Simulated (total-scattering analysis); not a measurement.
# Bcc V on heating

432 atoms of bcc V were heated step by step at zero pressure. The method: classical molecular dynamics, Finnis-Sinclair V-Fe potential (Mendelev, file VFe_mm.eam.fs of the LAMMPS distribution). Each point is an average over 5.2 ps; the energy holds the mean potential energy and 3/2 kT of motion.

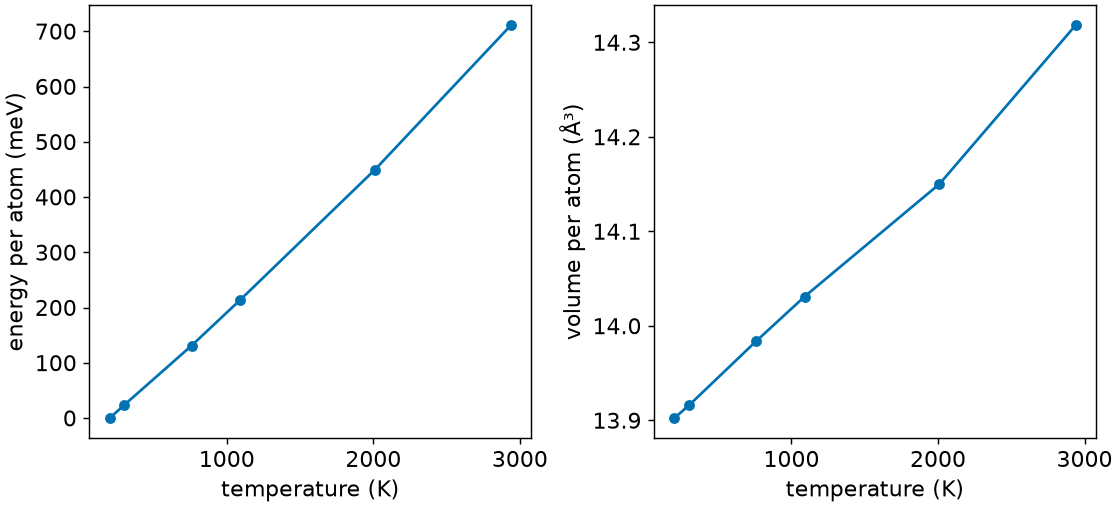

In the crystal the energy rises in a nearly straight line. Up to 1090 K its slope is 2.77 k per atom (k is Boltzmann's constant). Classical mechanics gives 3 k for atoms on harmonic springs, half in motion and half in the springs: the rule of Dulong and Petit. The small difference comes from forces that aren't quite harmonic. Quantum effects, which this run leaves out, would lower it at low temperature. The volume per atom grows with it. A straight line up to 1090 K means a linear expansion coefficient of 3.5 × 10⁻⁶ per K (a third of the relative slope of the volume). That is this potential's value, not a measured one. None of the runs shown melted in its few picoseconds. A small perfect crystal without a surface can be heated well beyond its melting point before it melts.

Unless a measurement is named, the values are calculated.

Cost of the run (LAMMPS, dynamics of 29002 steps in all, V, 432 atoms): 14 s of wall time on 1 thread of AMD EPYC 9R14 (Zen 4), shared host.
